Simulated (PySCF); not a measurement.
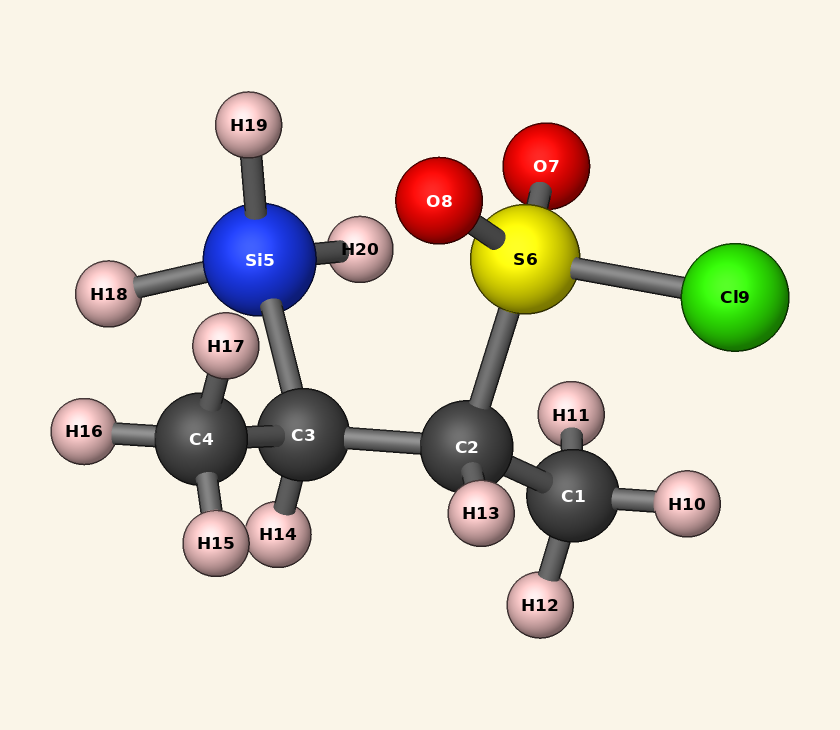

The geometry was computed by an optimisation with GFN2-xTB. No frequency run is at hand to confirm it as a minimum. Level of theory: GIAO PBE0/pcSseg-1 NMR shielding, non-relativistic, gas phase (PySCF 2.14.0). Principal shieldings σ11 ≤ σ22 ≤ σ33, span Ω = σ33 − σ11, skew κ = 3(σiso − σ22)/Ω.

Give the shielding tensors of the Si atoms.

```csv
atom,σ11,σ22,σ33,σiso,Ω,κ
Si5,378.7,407.6,462.7,416.3,84.0,0.31
```

Shieldings and span in ppm.

The geometry is semi-empirical. Around Si such bond lengths and angles can be off by a tenth of an ångström or more and by several degrees, and values that hang on the shape move with them.

Run time: the PBE0/pcSseg-1 NMR shielding run behind this (20 atoms in its input) took 54 s on one thread (processor not recorded).
